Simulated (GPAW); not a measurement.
## S/Mo(100): work function by functional and basis

Aim: the work function of both faces of S/Mo(100), and its spread over functionals and bases.

Main program and level: GPAW 26.7.0; GPAW, PAW setups; slab in vacuum, relaxation, in the first sound run; inputs show where later runs differ.

### 1. Set-up

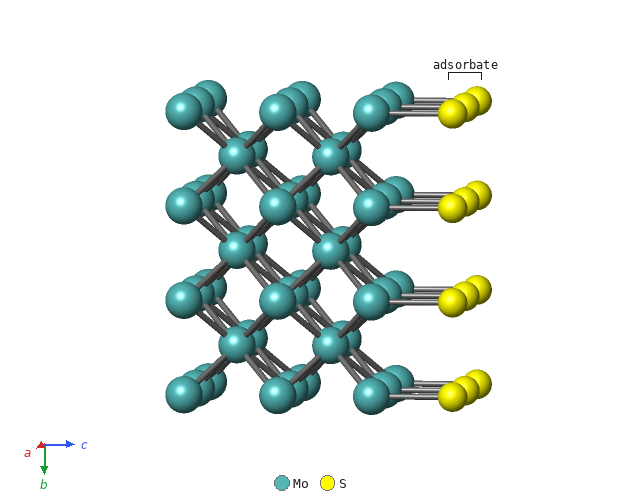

The starting structure, seen from the side, with the c axis across the page (molybdenum teal, sulfur yellow). 2×3×1 cells are drawn. Some periodic images of atoms are drawn too.

The cell holds 6 atoms: 5 Mo and 1 S. Its edges and angles: a = 3.150 Å, b = 3.150 Å, c = 25.020 Å, α = 90.0°, β = 90.0°, γ = 90.0°. Vacuum lies along c.

### 2. Relaxing the atoms

The atoms are relaxed first, since the surface dipole, and with it the work function, follows the positions of the outer layers. The lowest 3 atoms are held at bulk positions and keep their forces.

File run.py:

```python
import json
import numpy as np
from ase import Atoms
from ase.constraints import FixAtoms
from ase.optimize import BFGS
from gpaw import GPAW, PW

slab = Atoms(
    ['Mo', 'Mo', 'Mo', 'Mo', 'Mo', 'S'],
    positions=[
        [0.00000, 0.00000, 8.00000],
        [1.57500, 1.57500, 9.57500],
        [0.00000, 0.00000, 11.15000],
        [1.57500, 1.57500, 12.72500],
        [0.00000, 0.00000, 14.30000],
        [0.00000, 0.00000, 17.01950]],
    cell=[[3.15, 0.0, 0.0], [0.0, 3.15, 0.0], [0.0, 0.0, 25.0195]],
    pbc=[True, True, False])

slab.calc = GPAW(mode=PW(400), xc='PBE', kpts={'size': (10, 10, 1), 'gamma': True},
                 occupations={'name': 'fermi-dirac', 'width': 0.1}, nbands='160%',
                 convergence={'density': 1e-05}, maxiter=200,
                 poissonsolver={'dipolelayer': 'xy'},
                 symmetry={'tolerance': 1e-3, 'extra_ids': [1, 1, 1, 0, 0, 0]}, txt='slab.txt')
result = {}
slab.set_constraint(FixAtoms([0, 1, 2]))
path = []
opt = BFGS(slab, maxstep=0.2)
opt.attach(lambda: path.append((slab.get_potential_energy(), slab.positions.tolist(), slab.get_forces().tolist())))
result['relaxed'] = bool(opt.run(fmax=0.03, steps=40))
result['path'] = path
energy = slab.get_potential_energy()
fermi = slab.calc.get_fermi_level()
v = slab.calc.get_electrostatic_potential().mean((0, 1)) - fermi
n = slab.calc.get_pseudo_density().mean((0, 1))
L = slab.cell[2, 2]
z = np.arange(len(v)) * L / len(v)
low, high = slab.positions[:, 2].min(), slab.positions[:, 2].max()
below, above = np.interp([low - 5.8, high + 5.8], z, v)
slopes = [np.interp(x, z, np.gradient(v, z)) for x in (low - 5.8, high + 5.8)]
eps = np.array([[slab.calc.get_eigenvalues(k, s) for k in range(len(slab.calc.get_ibz_k_points()))]
                for s in range(slab.calc.get_number_of_spins())]) - fermi
top, bottom = eps[eps < 0].max(), eps[eps > 0].min()
dipole = slab.get_dipole_moment()[2]
print(f'energy {energy:.4f} eV, Fermi level {fermi:.4f} eV, dipole {dipole:.5f} e A')
print(f'potential 5.8 A off the faces, from the Fermi level: lower {below:.4f} eV, upper {above:.4f} eV')
print(f'slope of the potential there: lower {slopes[0]:.5f}, upper {slopes[1]:.5f} eV/A')
print(f'nearest levels on the mesh: {top:.4f} and {bottom:.4f} eV')
print('magnetic moment', round(slab.get_magnetic_moment(), 3))
result.update(energy=energy, fermi=fermi, dipole=dipole, below=below, above=above, slopes=slopes, edges=[top, bottom],
              z=z.tolist(), v=v.tolist(), n=n.tolist(), positions=slab.positions.tolist(),
              forces=slab.get_forces(apply_constraint=False).tolist(), moments=slab.get_magnetic_moments().tolist())
json.dump(result, open('result.json', 'w'))
```

Run with:

```bash
$ OMP_NUM_THREADS=1 OPENBLAS_NUM_THREADS=1 python run.py
```

The log of the run:

```text
Step          Energy          fmax
BFGS:    0      -56.290857        2.259799
BFGS:    1      -56.413271        2.329351
BFGS:    2      -57.136780        2.036625
BFGS:    3      -56.936214        5.535233
BFGS:    4      -57.264405        1.383994
BFGS:    5      -57.303064        0.890680
BFGS:    6      -57.322172        0.808367
BFGS:    7      -57.329439        0.626984
BFGS:    8      -57.367770        0.477360
BFGS:    9      -57.383420        0.386810
BFGS:   10      -57.389639        0.301821
BFGS:   11      -57.392736        0.226600
BFGS:   12      -57.394098        0.132720
BFGS:   13      -57.394961        0.044884
BFGS:   14      -57.395016        0.009599
energy -57.3032 eV, Fermi level 1.8196 eV, dipole -0.08264 e A
potential 5.8 A off the faces, from the Fermi level: lower 3.9562 eV, upper 5.4675 eV
slope of the potential there: lower -0.00043, upper 0.00025 eV/A
nearest levels on the mesh: -0.0098 and 0.0576 eV
magnetic moment 0.0
```

It took 46 min on 1 thread of Arm Neoverse V1, shared host; peak memory 0.3 GiB.

Step by step:

```tsv
step	energy less that of the first step (eV)	largest force (eV/Å)
1	0.0000	2.2598
2	-0.1232	2.3294
3	-0.8614	2.0366
4	-0.6730	5.5352
5	-0.9924	1.3840
6	-1.0331	0.8907
7	-1.0554	0.8084
8	-1.0622	0.6270
9	-1.0989	0.4774
10	-1.1142	0.3868
11	-1.1213	0.3018
12	-1.1252	0.2266
13	-1.1268	0.1327
14	-1.1275	0.0449
15	-1.1274	0.0096
```

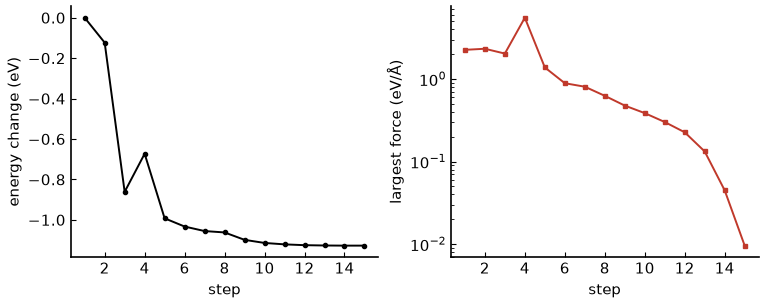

Energy and largest force along the relaxation.

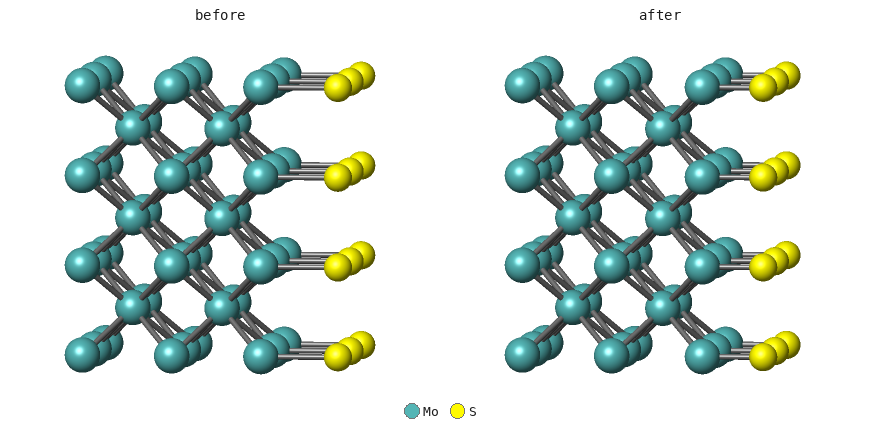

Before and after, at one scale.

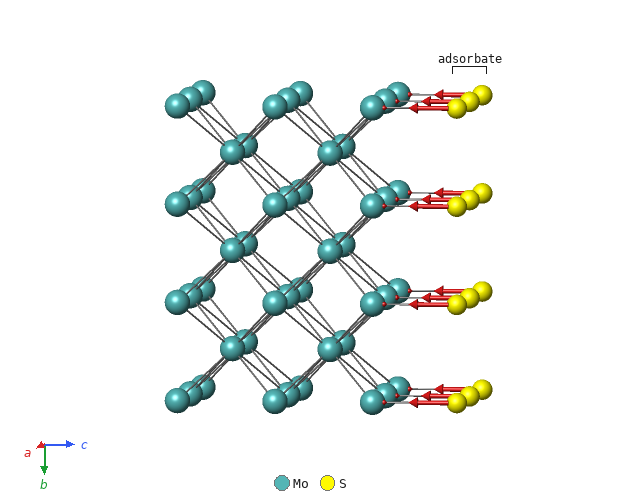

Displacements in the relaxation, exaggerated; the longest in the cell stands for 0.52 Å. 2×3×1 cells are drawn. Some periodic images of atoms are drawn too.

The atoms that moved most (Å):

```tsv
atom	dx	dy	dz	length
S6	0.000	0.000	-0.521	0.521
Mo5	0.000	0.000	0.054	0.054
Mo4	0.000	0.000	0.027	0.027
```

Final coordinates:

```cif
data_structure
_symmetry_space_group_name_H-M 'P 1'
_symmetry_Int_Tables_number 1
_cell_length_a 3.1500
_cell_length_b 3.1500
_cell_length_c 25.0195
_cell_angle_alpha 90.000
_cell_angle_beta 90.000
_cell_angle_gamma 90.000
_cell_volume 248.26
loop_
_atom_site_label
_atom_site_type_symbol
_atom_site_fract_x
_atom_site_fract_y
_atom_site_fract_z
_atom_site_occupancy
Mo1 Mo 0.00000 0.00000 0.31975 1
Mo2 Mo 0.50000 0.50000 0.38270 1
Mo3 Mo 0.00000 0.00000 0.44565 1
Mo4 Mo 0.50000 0.50000 0.50968 1
Mo5 Mo 0.00000 0.00000 0.57370 1
S6 S 0.00000 0.00000 0.65943 1
```

Numbers from this step:

- dipole along the normal: -0.08264 e·Å
- levels nearest the Fermi level on the mesh: -0.009829, 0.05759 eV from the Fermi level
- upper work function: 5.468 eV
- lower work function: 3.956 eV

The electrostatic potential energy of an electron (without an applied field's), less the Fermi level, planar mean oscillates, so the rows of the table below give means over windows of 1.62 Å about each position, cut where the curve ends. Its maxima inside the range that stand out by 2 % of the span (Å: eV): 8.8: -7.39, 10.3: -7.92, 12.0: -7.30, 13.6: -7.21, 15.5: 1.45, 23.5: 5.47. Its minima: 8.0: -19.1, 9.6: -19.6, 11.2: -19.7, 12.7: -19.4, 14.4: -19.4, 16.5: -15.6.

Electrostatic potential energy of an electron (without an applied field's), less the Fermi level, planar mean against z; means over each step:

```tsv
z (Å)	electrostatic potential energy of an electron (without an applied field's), less the Fermi level, planar mean (eV)
0.81	4.04
2.43	3.96
4.05	3.95
5.67	3.59
7.29	-6.38
8.91	-13.3
10.53	-13.6
12.15	-13.1
13.77	-13.1
15.39	-3.83
17.01	-4.42
18.63	5.33
20.25	5.47
21.87	5.47
23.49	5.47
```

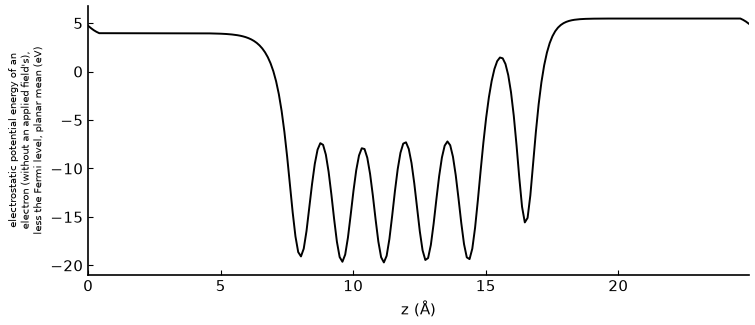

Electrostatic potential energy of an electron (without an applied field's), less the Fermi level, planar mean, plotted against z.

The pseudo valence density, planar mean oscillates, so the rows of the table below give means over windows of 1.67 Å about each position, cut where the curve ends. Its maxima inside the range that stand out by 2 % of the span (Å: e/Å³): 7.9: 1.40, 9.6: 1.46, 11.1: 1.40, 12.7: 1.45, 14.4: 1.42, 16.1: 0.368, 16.9: 0.344. Its minima: 8.8: 0.493, 10.4: 0.489, 11.9: 0.476, 13.6: 0.470, 15.4: 0.221, 16.5: 0.307.

Pseudo valence density, planar mean against z; means over each step:

```tsv
z (Å)	pseudo valence density, planar mean (e/Å³)
2.50	1.0e-5
4.17	3.9e-4
5.84	0.0144
7.51	0.664
9.18	0.892
10.86	0.881
12.52	0.869
14.20	0.825
15.86	0.300
17.54	0.140
19.20	0.00130
20.88	6.4e-6
```

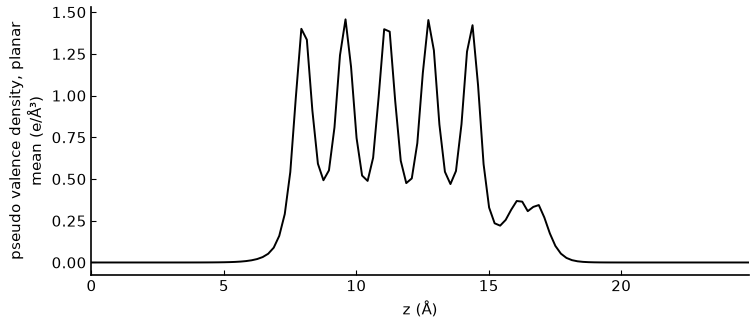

Pseudo valence density, planar mean against z.

The relaxation lowered the energy of the cell by 1.13 eV (energies extrapolated to zero smearing; the optimiser's log prints free energies). The largest force left on a free atom is 0.0096 eV/Å.

### 3. Plane waves, PBE

The work function is the vacuum plateau of the electrostatic potential less the Fermi level; a dipole layer lets the two faces have plateaus of their own.

This step: GPAW, PAW setups; slab in vacuum (GPAW 26.7.0).

run.py: that of step 2 with these lines changed.

```diff
@@ -3,4 +3,2 @@
 from ase import Atoms
-from ase.constraints import FixAtoms
-from ase.optimize import BFGS
 from gpaw import GPAW, PW
@@ -13,5 +11,5 @@
         [0.00000, 0.00000, 11.15000],
-        [1.57500, 1.57500, 12.72500],
-        [0.00000, 0.00000, 14.30000],
-        [0.00000, 0.00000, 17.01950]],
+        [1.57500, 1.57500, 12.75198],
+        [0.00000, 0.00000, 14.35377],
+        [0.00000, 0.00000, 16.49865]],
     cell=[[3.15, 0.0, 0.0], [0.0, 3.15, 0.0], [0.0, 0.0, 25.0195]],
@@ -23,10 +21,4 @@
                  poissonsolver={'dipolelayer': 'xy'},
-                 symmetry={'tolerance': 1e-3, 'extra_ids': [1, 1, 1, 0, 0, 0]}, txt='slab.txt')
+                 symmetry={'tolerance': 1e-3}, txt='slab.txt')
 result = {}
-slab.set_constraint(FixAtoms([0, 1, 2]))
-path = []
-opt = BFGS(slab, maxstep=0.2)
-opt.attach(lambda: path.append((slab.get_potential_energy(), slab.positions.tolist(), slab.get_forces().tolist())))
-result['relaxed'] = bool(opt.run(fmax=0.03, steps=40))
-result['path'] = path
 energy = slab.get_potential_energy()
```

The log of the run:

```text
energy -57.3032 eV, Fermi level 1.8195 eV, dipole -0.08284 e A
potential 5.8 A off the faces, from the Fermi level: lower 3.9563 eV, upper 5.4677 eV
slope of the potential there: lower -0.00041, upper 0.00022 eV/A
nearest levels on the mesh: -0.0099 and 0.0575 eV
magnetic moment 0.0
```

Run time: 4.2 min. Hardware: 1 thread; peak memory 0.29 GiB.

This step gave:

```yaml
dipole_along_the_normal: -0.08284 e·Å
levels_nearest_the_fermi_level_on_the_mesh: -0.009905, 0.05754 eV from the Fermi level
```

The electrostatic potential energy of an electron (without an applied field's), less the Fermi level, planar mean oscillates, so the rows of the table below give means over windows of 1.62 Å about each position, cut where the curve ends. Its maxima inside the range that stand out by 2 % of the span (Å: eV): 8.8: -7.39, 10.3: -7.92, 12.0: -7.30, 13.6: -7.21, 15.5: 1.45, 23.5: 5.47. Its minima: 8.0: -19.1, 9.6: -19.6, 11.2: -19.7, 12.7: -19.4, 14.4: -19.4, 16.5: -15.6.

Electrostatic potential energy of an electron (without an applied field's), less the Fermi level, planar mean against z; means over each step:

```tsv
z (Å)	electrostatic potential energy of an electron (without an applied field's), less the Fermi level, planar mean (eV)
0.81	4.04
2.43	3.96
4.05	3.95
5.67	3.59
7.29	-6.38
8.91	-13.3
10.53	-13.6
12.15	-13.1
13.77	-13.1
15.39	-3.83
17.01	-4.42
18.63	5.34
20.25	5.47
21.87	5.47
23.49	5.47
```

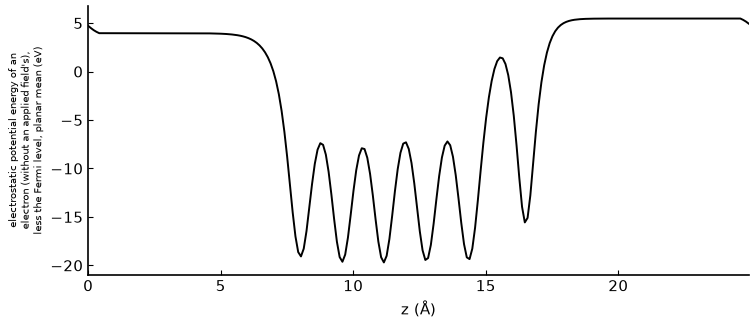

Electrostatic potential energy of an electron (without an applied field's), less the Fermi level, planar mean against z.

The pseudo valence density, planar mean oscillates, so the rows of the table below give means over windows of 1.67 Å about each position, cut where the curve ends. Its maxima inside the range that stand out by 2 % of the span (Å: e/Å³): 7.9: 1.40, 9.6: 1.46, 11.1: 1.40, 12.7: 1.45, 14.4: 1.42, 16.1: 0.368, 16.9: 0.344. Its minima: 8.8: 0.493, 10.4: 0.489, 11.9: 0.476, 13.6: 0.470, 15.4: 0.221, 16.5: 0.307.

Table of pseudo valence density, planar mean by z; means over each step:

```tsv
z (Å)	pseudo valence density, planar mean (e/Å³)
2.50	1.0e-5
4.17	3.9e-4
5.84	0.0144
7.51	0.664
9.18	0.892
10.86	0.881
12.52	0.869
14.20	0.825
15.86	0.300
17.54	0.140
19.20	0.00130
20.88	6.5e-6
```

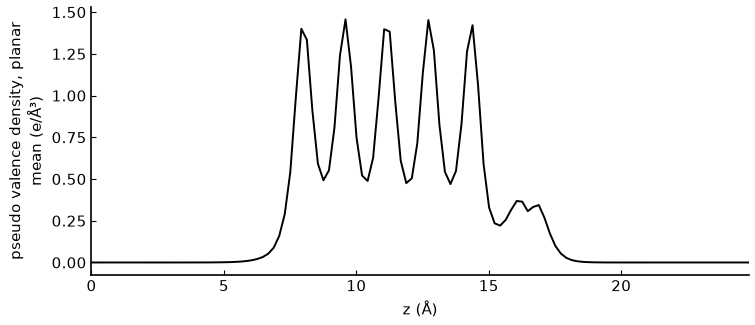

Pseudo valence density, planar mean against z.

Force by atom:

```tsv
atom	x (eV/Å)	y (eV/Å)	z (eV/Å)	size
Mo1	0.00	0.00	1.36	1.36
Mo2	0.00	0.00	-1.17	1.17
Mo3	0.00	0.00	-0.19	0.19
Mo4	0.00	0.00	0.00	0.00
Mo5	0.00	0.00	-0.01	0.01
S6	0.00	0.00	0.01	0.01
```

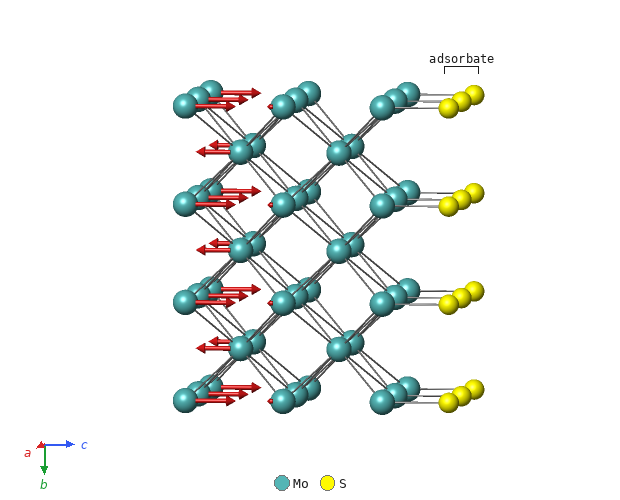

Force as arrows, the longest 1.36 eV/Å. 2×3×1 cells are drawn. Some periodic images of atoms are drawn too.

The potential is flat to 4.1e-4 eV/Å where it is read, so the vacuum is wide enough.

### 4. Self-consistent run: xc = "LDA"

The same geometry under LDA, to see how far the functional moves the levels against the vacuum.

run.py: that of step 3 with these lines changed.

```diff
@@ -17,3 +17,3 @@
 
-slab.calc = GPAW(mode=PW(400), xc='PBE', kpts={'size': (10, 10, 1), 'gamma': True},
+slab.calc = GPAW(mode=PW(400), xc='LDA', kpts={'size': (10, 10, 1), 'gamma': True},
                  occupations={'name': 'fermi-dirac', 'width': 0.1}, nbands='160%',
```

The log of the run:

```text
energy -63.4832 eV, Fermi level 1.5618 eV, dipole -0.07668 e A
potential 5.8 A off the faces, from the Fermi level: lower 4.2759 eV, upper 5.6748 eV
slope of the potential there: lower -0.00034, upper 0.00021 eV/A
nearest levels on the mesh: -0.0108 and 0.0521 eV
magnetic moment 0.0
```

Wall time 4 min (1 thread); peak memory 0.29 GiB.

This step gave:

| Property | Result |
| --- | --- |
| dipole along the normal | -0.07668 e·Å |
| levels nearest the Fermi level on the mesh | -0.01079, 0.05214 eV from the Fermi level |
| upper work function | 5.675 eV |
| lower work function | 4.276 eV |

The electrostatic potential energy of an electron (without an applied field's), less the Fermi level, planar mean oscillates, so the rows of the table below give means over windows of 1.62 Å about each position, cut where the curve ends. Its maxima inside the range that stand out by 2 % of the span (Å: eV): 8.8: -7.10, 10.3: -7.62, 12.0: -7.01, 13.6: -6.92, 15.5: 1.70. Its minima: 8.0: -18.8, 9.6: -19.4, 11.2: -19.5, 12.7: -19.2, 14.4: -19.1, 16.5: -15.4.

The electrostatic potential energy of an electron (without an applied field's), less the Fermi level, planar mean by z; means over each step:

```tsv
z (Å)	electrostatic potential energy of an electron (without an applied field's), less the Fermi level, planar mean (eV)
0.81	4.36
2.43	4.28
4.05	4.27
5.67	3.92
7.29	-6.12
8.91	-13.0
10.53	-13.3
12.15	-12.9
13.77	-12.8
15.39	-3.57
17.01	-4.24
18.63	5.54
20.25	5.67
21.87	5.68
23.49	5.68
```

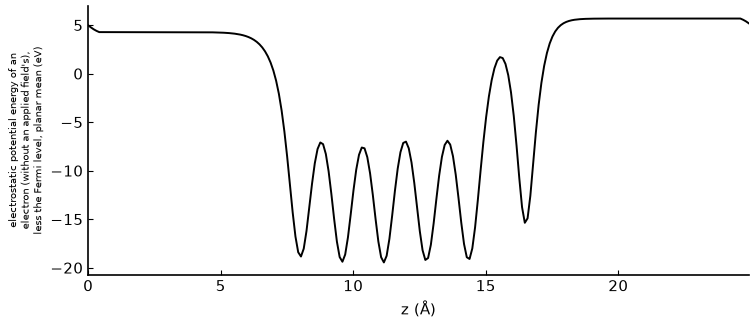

Electrostatic potential energy of an electron (without an applied field's), less the Fermi level, planar mean, plotted against z.

The pseudo valence density, planar mean oscillates, so the rows of the table below give means over windows of 1.67 Å about each position, cut where the curve ends. Its maxima inside the range that stand out by 2 % of the span (Å: e/Å³): 7.9: 1.40, 9.6: 1.45, 11.1: 1.40, 12.7: 1.45, 14.4: 1.42, 16.1: 0.367, 16.9: 0.343. Its minima: 8.8: 0.495, 10.4: 0.491, 11.9: 0.478, 13.6: 0.472, 15.4: 0.221, 16.5: 0.309.

The pseudo valence density, planar mean by z; means over each step:

```tsv
z (Å)	pseudo valence density, planar mean (e/Å³)
2.50	8.7e-6
4.17	3.8e-4
5.84	0.0145
7.51	0.663
9.18	0.892
10.86	0.881
12.52	0.869
14.20	0.825
15.86	0.301
17.54	0.139
19.20	0.00132
20.88	6.1e-6
```

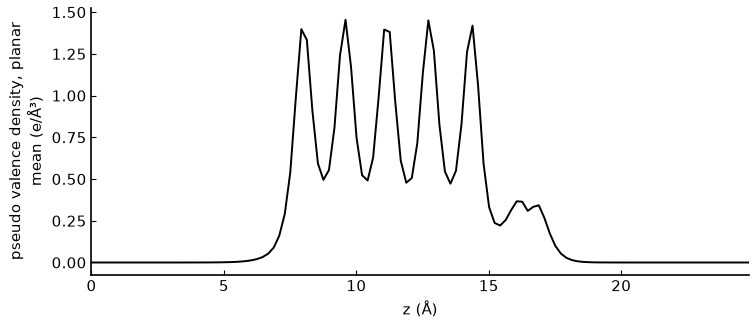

Pseudo valence density, planar mean, plotted against z.

Force by atom:

```tsv
atom	x (eV/Å)	y (eV/Å)	z (eV/Å)	size
Mo1	0.00	0.00	2.12	2.12
Mo2	0.00	0.00	-1.12	1.12
Mo3	0.00	0.00	-0.20	0.20
Mo4	0.00	0.00	-0.04	0.04
Mo5	0.00	0.00	-0.11	0.11
S6	0.00	0.00	-0.64	0.64
```

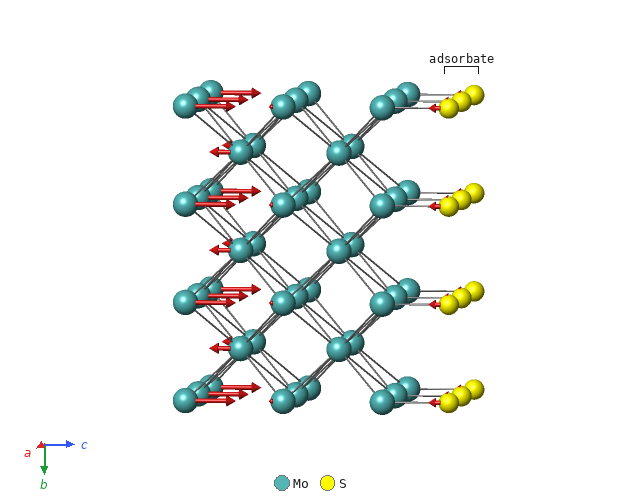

Force as arrows, the longest 2.12 eV/Å. 2×3×1 cells are drawn. Some periodic images of atoms are drawn too.

The upper face's work function is 5.675 eV, against 5.468 eV in the first plane-wave PBE run at this geometry.

(Continued in part 2 of 2.)

[Logs are printed without paths, hosts, clocks, repeated set-up lines and the standing remarks that a program may print on its own settings, such as how far it seeks lower states.]

[Hosts, paths, dates, database ids (printed as entryN), source tags and the programs' standing remarks are cut or masked in the printed files.]
